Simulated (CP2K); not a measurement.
# NEXAFS of 2-methylimidazole from linear-response TDDFT, part 2 of 2

Aim: the absorption lines of gas-phase 2-methylimidazole (C K edge), atom by atom, and how they depend on functional, basis and the core-level correction.

CP2K 2026.2; core excitations of 2-methylimidazole by linear-response TDDFT with core-valence separation.

So far. Step 2 (Geometry): The optimisation converged. Bond lengths (Å): C1–C2 1.492, C2–N3 1.327, C2–N6 1.376, N3–C4 1.382, C4–C5 1.376, C5–N6 1.384, C–H 1.083 to 1.101, N–H 1.014.

## 4. GW2X correction, C K edge

Level of this step: core excitations by linear-response TDDFT with core-valence separation, all-electron GAPW, PBEh(45%), GW2X correction of the core level (CP2K).

Changed: GW2X switched on. The orbitals of the earlier run with this functional and basis are copied in, so most of the SCF is skipped.

Input file run.inp:

```
&GLOBAL
  PROJECT mol
  RUN_TYPE ENERGY
  PRINT_LEVEL LOW
  PREFERRED_DIAG_LIBRARY SCALAPACK
&END GLOBAL
&FORCE_EVAL
  &DFT
    BASIS_SET_FILE_NAME EMSL_BASIS_SETS
    POTENTIAL_FILE_NAME POTENTIAL
    AUTO_BASIS RI_XAS MEDIUM
    CHARGE 0
    &MGRID
      CUTOFF 300
      REL_CUTOFF 50
      NGRIDS 5
    &END MGRID
    &QS
      METHOD GAPW
    &END QS
    &POISSON
      PERIODIC NONE
      PSOLVER WAVELET
    &END POISSON
    &SCF
      SCF_GUESS RESTART
      EPS_SCF 1.0E-07
      MAX_SCF 60
    &END SCF
    &XC
      &XC_FUNCTIONAL
        &HYB_GGA_XC_PBEH
          _BETA 0.45
        &END HYB_GGA_XC_PBEH
      &END XC_FUNCTIONAL
      &HF
        FRACTION 0.45
        &MEMORY
          MAX_MEMORY 4800
        &END MEMORY
      &END HF
    &END XC
    &XAS_TDP
      &DONOR_STATES
        DEFINE_EXCITED BY_INDEX
        ATOM_LIST 1 2 4 5
        STATE_TYPES 1s 1s 1s 1s
        N_SEARCH 6
        LOCALIZE
      &END DONOR_STATES
      TAMM_DANCOFF T
      N_EXCITED 30
      GRID C 150 200
      &KERNEL
        RI_REGION 3
        &XC_FUNCTIONAL
          &HYB_GGA_XC_PBEH
            _BETA 0.45
          &END HYB_GGA_XC_PBEH
        &END XC_FUNCTIONAL
        &EXACT_EXCHANGE
          FRACTION 0.45
        &END EXACT_EXCHANGE
      &END KERNEL
      &GW2X
      &END GW2X
    &END XAS_TDP
    &LOCALIZE
    &END LOCALIZE
  &END DFT
  &SUBSYS
    &CELL
      ABC 13 13 13
      PERIODIC NONE
    &END CELL
    &TOPOLOGY
      &CENTER_COORDINATES
      &END CENTER_COORDINATES
    &END TOPOLOGY
    &COORD
      C     1.868788    0.017846    0.365743
      C     0.391069    0.125215    0.193312
      N    -0.412940    0.959790    0.840285
      C    -1.685680    0.708004    0.363812
      C    -1.661511   -0.287954   -0.585482
      N    -0.329428   -0.651690   -0.684025
      H     2.182567    0.749866    1.116859
      H     2.408202    0.229227   -0.570014
      H     2.173453   -0.982609    0.708240
      H    -2.544321    1.260592    0.730704
      H    -2.433203   -0.759691   -1.181783
      H     0.043002   -1.368597   -1.297651
    &END COORD
    &KIND C
      BASIS_SET aug-cc-pVDZ
      POTENTIAL ALL
    &END KIND
    &KIND N
      BASIS_SET aug-cc-pVDZ
      POTENTIAL ALL
    &END KIND
    &KIND H
      BASIS_SET aug-cc-pVDZ
      POTENTIAL ALL
    &END KIND
  &END SUBSYS
&END FORCE_EVAL
```

On the command line:

```
> OMP_NUM_THREADS=2 cp2k.psmp -i run.inp -o run.out
```

Numbers of over 12 decimals in the logs are rounded to 6 here.

The log of the run:

```text
 [... SCF ...]
 Total energy:                                              -265.288307
 [...]
  # Start of calculations for donor state of type 1s for atom   2 of kind C
    The following localized MO(s) have been associated with the donor state(s)
    based on the overlap with the components of a minimal STO basis:
                                             Spin   MO index     overlap(sum)
                                                1          3          0.99576
    The next best overlap for spin 1 is 0.00000 for MO with index    1
    Mulliken population analysis retricted to the associated MO(s) yields:
                                                  Spin  MO index     charge
                                                     1         3      0.996
    - GW2X correction for donor MO with spin  1 and MO index    3:
                             iteration                convergence (eV)
                                     1                       11.554080
                                     2                        2.067829
                                     3                        0.026234
                                     4                        0.000004
      Final GW2X shift for this donor MO (eV):   5.446861
    Calculations done:
    First singlet XAS excitation energy (eV):                288.532600
    Ionization potentials for XPS (GW2X):                    293.022192
  # Start of calculations for donor state of type 1s for atom   4 of kind C
    The following localized MO(s) have been associated with the donor state(s)
    based on the overlap with the components of a minimal STO basis:
                                             Spin   MO index     overlap(sum)
                                                1          5          0.98899
    The next best overlap for spin 1 is 0.00000 for MO with index    1
    Mulliken population analysis retricted to the associated MO(s) yields:
                                                  Spin  MO index     charge
                                                     1         5      0.989
    - GW2X correction for donor MO with spin  1 and MO index    5:
                             iteration                convergence (eV)
[...]
Final GW2X shift for this donor MO (eV):   5.762534
    Calculations done:
    First singlet XAS excitation energy (eV):                288.311589
    Ionization potentials for XPS (GW2X):                    291.892911
  # Computing the RI 3-center Exchange integrals for batch    2(/   2) of 2 atoms of kind: C
  # Start of calculations for donor state of type 1s for atom   1 of kind C
    The following localized MO(s) have been associated with the donor state(s)
    based on the overlap with the components of a minimal STO basis:
                                             Spin   MO index     overlap(sum)
                                                1          6          0.99087
    The next best overlap for spin 1 is 0.00000 for MO with index    1
    Mulliken population analysis retricted to the associated MO(s) yields:
                                                  Spin  MO index     charge
                                                     1         6      0.991
    - GW2X correction for donor MO with spin  1 and MO index    6:
                             iteration                convergence (eV)
[...]
Final GW2X shift for this donor MO (eV):   6.401224
    Calculations done:
    First singlet XAS excitation energy (eV):                290.279376
    Ionization potentials for XPS (GW2X):                    292.502289
  # Start of calculations for donor state of type 1s for atom   5 of kind C
    The following localized MO(s) have been associated with the donor state(s)
    based on the overlap with the components of a minimal STO basis:
                                             Spin   MO index     overlap(sum)
                                                1          4          0.99010
    The next best overlap for spin 1 is 0.00000 for MO with index    1
    Mulliken population analysis retricted to the associated MO(s) yields:
                                                  Spin  MO index     charge
                                                     1         4      0.990
    - GW2X correction for donor MO with spin  1 and MO index    4:
                             iteration                convergence (eV)
[...]
3                        0.028699
                                     4                        0.000005
      Final GW2X shift for this donor MO (eV):   5.697896
    Calculations done:
    First singlet XAS excitation energy (eV):                288.408543
    Ionization potentials for XPS (GW2X):                    292.309654
  !===========================================================================!
  !     End of TDDFPT driven X-rays absorption spectroscopy calculations      !
  !===========================================================================!
 ENERGY| Total FORCE_EVAL ( QS ) energy [hartree]           -263.879052
```

It took 39 s on 2 threads of Arm Neoverse V1, shared host; peak memory 2.1 GiB.

The closing ENERGY line (-263.879 Ha) differs from the SCF total energy (-265.288 Ha); it is printed after the GW2X step and isn't used here.

Against PBEh(45%) in aug-cc-pVDZ, the leading lines move by +6.40 eV (C1, to 290.51), +5.44 eV (C2, to 288.53), +5.76 eV (C4, to 288.31) and +5.70 eV (C5, to 288.41).

```tsv
atom	GW2X shift (eV)	core ionisation energy (eV)	leading line (eV)	term value (eV)
C1	6.40	292.50	290.51	1.99
C2	5.45	293.02	288.53	4.49
C4	5.76	291.89	288.31	3.58
C5	5.70	292.31	288.41	3.90
```

## 5. Another functional, C K edge

Changed: functional from PBEh(45%) to BHandHLYP.

Input file run.inp:

```
&GLOBAL
  PROJECT mol
  RUN_TYPE ENERGY
  PRINT_LEVEL LOW
  PREFERRED_DIAG_LIBRARY SCALAPACK
&END GLOBAL
&FORCE_EVAL
  &DFT
    BASIS_SET_FILE_NAME EMSL_BASIS_SETS
    POTENTIAL_FILE_NAME POTENTIAL
    AUTO_BASIS RI_XAS MEDIUM
    CHARGE 0
    &MGRID
      CUTOFF 300
      REL_CUTOFF 50
      NGRIDS 5
    &END MGRID
    &QS
      METHOD GAPW
    &END QS
    &POISSON
      PERIODIC NONE
      PSOLVER WAVELET
    &END POISSON
    &SCF
      SCF_GUESS ATOMIC
      EPS_SCF 1.0E-07
      MAX_SCF 60
    &END SCF
    &XC
      &XC_FUNCTIONAL
        &HYB_GGA_XC_BHANDHLYP
        &END HYB_GGA_XC_BHANDHLYP
      &END XC_FUNCTIONAL
      &HF
        FRACTION 0.5
        &MEMORY
          MAX_MEMORY 4800
        &END MEMORY
      &END HF
    &END XC
    &XAS_TDP
      &DONOR_STATES
        DEFINE_EXCITED BY_INDEX
        ATOM_LIST 1 2 4 5
        STATE_TYPES 1s 1s 1s 1s
        N_SEARCH 6
        LOCALIZE
      &END DONOR_STATES
      TAMM_DANCOFF T
      N_EXCITED 30
      GRID C 150 200
      &KERNEL
        RI_REGION 3
        &XC_FUNCTIONAL
          &HYB_GGA_XC_BHANDHLYP
          &END HYB_GGA_XC_BHANDHLYP
        &END XC_FUNCTIONAL
        &EXACT_EXCHANGE
          FRACTION 0.5
        &END EXACT_EXCHANGE
      &END KERNEL
    &END XAS_TDP
    &LOCALIZE
    &END LOCALIZE
  &END DFT
  &SUBSYS
    &CELL
      ABC 13 13 13
      PERIODIC NONE
    &END CELL
    &TOPOLOGY
      &CENTER_COORDINATES
      &END CENTER_COORDINATES
    &END TOPOLOGY
    &COORD
      C     1.868788    0.017846    0.365743
      C     0.391069    0.125215    0.193312
      N    -0.412940    0.959790    0.840285
      C    -1.685680    0.708004    0.363812
      C    -1.661511   -0.287954   -0.585482
      N    -0.329428   -0.651690   -0.684025
      H     2.182567    0.749866    1.116859
      H     2.408202    0.229227   -0.570014
      H     2.173453   -0.982609    0.708240
      H    -2.544321    1.260592    0.730704
      H    -2.433203   -0.759691   -1.181783
      H     0.043002   -1.368597   -1.297651
    &END COORD
    &KIND C
      BASIS_SET aug-cc-pVDZ
      POTENTIAL ALL
    &END KIND
    &KIND N
      BASIS_SET aug-cc-pVDZ
      POTENTIAL ALL
    &END KIND
    &KIND H
      BASIS_SET aug-cc-pVDZ
      POTENTIAL ALL
    &END KIND
  &END SUBSYS
&END FORCE_EVAL
```

The log of the run:

```text
 [... SCF ...]
 Total energy:                                              -265.407826
 [...]
  # Start of calculations for donor state of type 1s for atom   2 of kind C
    The following localized MO(s) have been associated with the donor state(s)
    based on the overlap with the components of a minimal STO basis:
                                             Spin   MO index     overlap(sum)
                                                1          3          0.99553
[...]
Mulliken population analysis retricted to the associated MO(s) yields:
                                                  Spin  MO index     charge
                                                     1         4      0.989
    Calculations done:
    First singlet XAS excitation energy (eV):                282.450225
  !===========================================================================!
  !     End of TDDFPT driven X-rays absorption spectroscopy calculations      !
  !===========================================================================!
 ENERGY| Total FORCE_EVAL ( QS ) energy [hartree]           -265.407826
```

The job ended after 1.7 min (2 threads; peak memory 2 GiB; 3 min of CPU time).

Against PBEh(45%) in aug-cc-pVDZ, the leading lines move by +1.62 eV (C1, to 285.73), +1.99 eV (C2, to 285.08) and +2.07 eV (C4, to 284.62); the strength of C1's goes from 0.0101 to 0.0127. For C5 the rule picks another line of the list in the two runs, so no shift is given. The next line of C1 over the strength cut lies 0.46 eV higher, against 0.77.

## 6. Another basis, C K edge

Changed: basis from aug-cc-pVDZ to pc-1.

Input file run.inp:

```
&GLOBAL
  PROJECT mol
  RUN_TYPE ENERGY
  PRINT_LEVEL LOW
  PREFERRED_DIAG_LIBRARY SCALAPACK
&END GLOBAL
&FORCE_EVAL
  &DFT
    BASIS_SET_FILE_NAME EMSL_BASIS_SETS
    POTENTIAL_FILE_NAME POTENTIAL
    AUTO_BASIS RI_XAS MEDIUM
    CHARGE 0
    &MGRID
      CUTOFF 300
      REL_CUTOFF 50
      NGRIDS 5
    &END MGRID
    &QS
      METHOD GAPW
    &END QS
    &POISSON
      PERIODIC NONE
      PSOLVER WAVELET
    &END POISSON
    &SCF
      SCF_GUESS ATOMIC
      EPS_SCF 1.0E-07
      MAX_SCF 60
    &END SCF
    &XC
      &XC_FUNCTIONAL
        &HYB_GGA_XC_PBEH
          _BETA 0.45
        &END HYB_GGA_XC_PBEH
      &END XC_FUNCTIONAL
      &HF
        FRACTION 0.45
        &MEMORY
          MAX_MEMORY 4800
        &END MEMORY
      &END HF
    &END XC
    &XAS_TDP
      &DONOR_STATES
        DEFINE_EXCITED BY_INDEX
        ATOM_LIST 1 2 4 5
        STATE_TYPES 1s 1s 1s 1s
        N_SEARCH 6
        LOCALIZE
      &END DONOR_STATES
      TAMM_DANCOFF T
      N_EXCITED 30
      GRID C 150 200
      &KERNEL
        RI_REGION 3
        &XC_FUNCTIONAL
          &HYB_GGA_XC_PBEH
            _BETA 0.45
          &END HYB_GGA_XC_PBEH
        &END XC_FUNCTIONAL
        &EXACT_EXCHANGE
          FRACTION 0.45
        &END EXACT_EXCHANGE
      &END KERNEL
    &END XAS_TDP
    &LOCALIZE
    &END LOCALIZE
  &END DFT
  &SUBSYS
    &CELL
      ABC 13 13 13
      PERIODIC NONE
    &END CELL
    &TOPOLOGY
      &CENTER_COORDINATES
      &END CENTER_COORDINATES
    &END TOPOLOGY
    &COORD
      C     1.868788    0.017846    0.365743
      C     0.391069    0.125215    0.193312
      N    -0.412940    0.959790    0.840285
      C    -1.685680    0.708004    0.363812
      C    -1.661511   -0.287954   -0.585482
      N    -0.329428   -0.651690   -0.684025
      H     2.182567    0.749866    1.116859
      H     2.408202    0.229227   -0.570014
      H     2.173453   -0.982609    0.708240
      H    -2.544321    1.260592    0.730704
      H    -2.433203   -0.759691   -1.181783
      H     0.043002   -1.368597   -1.297651
    &END COORD
    &KIND C
      BASIS_SET pc-1
      POTENTIAL ALL
    &END KIND
    &KIND N
      BASIS_SET pc-1
      POTENTIAL ALL
    &END KIND
    &KIND H
      BASIS_SET pc-1
      POTENTIAL ALL
    &END KIND
  &END SUBSYS
&END FORCE_EVAL
```

The log of the run:

```text
 [... SCF ...]
 Total energy:                                              -265.194581
 [...]
  # Start of calculations for donor state of type 1s for atom   2 of kind C
    The following localized MO(s) have been associated with the donor state(s)
    based on the overlap with the components of a minimal STO basis:
                                             Spin   MO index     overlap(sum)
                                                1          3          0.99897
[...]
Mulliken population analysis retricted to the associated MO(s) yields:
                                                  Spin  MO index     charge
                                                     1         4      0.999
    Calculations done:
    First singlet XAS excitation energy (eV):                282.414368
  !===========================================================================!
  !     End of TDDFPT driven X-rays absorption spectroscopy calculations      !
  !===========================================================================!
 ENERGY| Total FORCE_EVAL ( QS ) energy [hartree]           -265.194581
```

The job ended after 48 s (2 threads; peak memory 1.3 GiB).

Against PBEh(45%) in aug-cc-pVDZ, the leading lines move by -0.28 eV (C2, to 282.81), -0.32 eV (C4, to 282.23) and -0.30 eV (C5, to 282.41); the strength of C2's goes from 0.0601 to 0.0644. For C1 the rule picks another line of the list in the two runs, so no shift is given. The next line of C2 over the strength cut lies 3.66 eV higher, against 3.42.

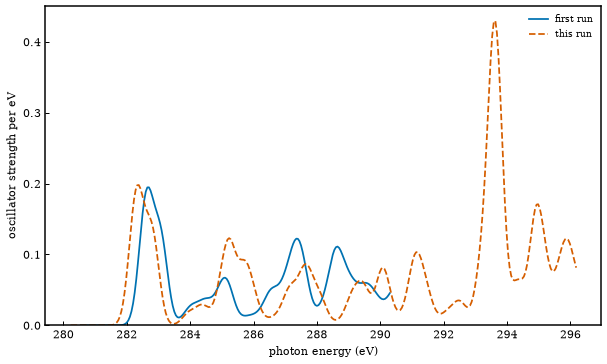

This run beside the first.

## 7. The C K edge level by level

```tsv
level	exact exchange (%)	C1 (eV)	C2 (eV)	C4 (eV)	C5 (eV)
PBEh(45%)	45	284.11*	283.09	282.55	282.71
BHandHLYP	50	285.73*	285.08	284.62	284.87*
PBEh(45%) + GW2X	45	290.51*	288.53	288.31	288.41
```

Leading lines; a star marks one with a weaker line over the strength cut below it.

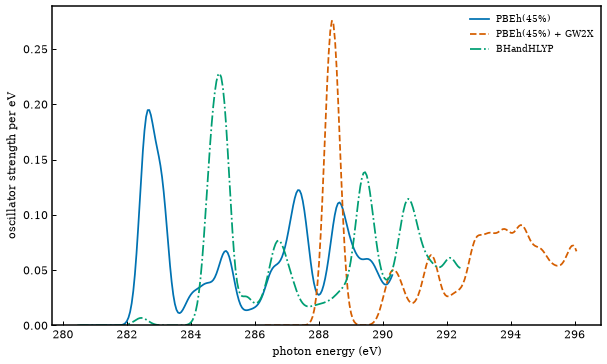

The spectrum at each level.

## 8. Outcome

| Property | Result |
| --- | --- |
| C 1s ionisation energy, PBEh(45%) + GW2X | C1 292.50, C2 293.02, C4 291.89 and C5 292.31 eV |
| C K edge, leading lines, PBEh(45%) + GW2X | C1 290.51 eV, C2 288.53 eV, C4 288.31 eV and C5 288.41 eV |

**Reading.** At PBEh(45%) + GW2X the leading lines run from C4 (bonded to C, N and H) to C1 (bonded to C and 3 H) over 2.20 eV. Lines are vertical, at one geometry, with no vibrational structure. GW2X ionisation energies and lines can be off by 1 to 2 eV either way, and a good line position may hide errors that cancel. These values hold no scalar relativity, about 0.1 eV for C 1s. Rydberg lines, and the discretised continuum above threshold, depend on the basis and the box.

[Banner, clock and machine lines of the logs are left out without a mark of their own.]

[Logs are printed without paths, hosts, clocks, repeated set-up lines and the standing remarks that a program may print on its own settings, such as how far it seeks lower states.]

[Hosts, paths, dates, database ids (printed as entryN), source tags and the programs' standing remarks are cut or masked in the printed files.]
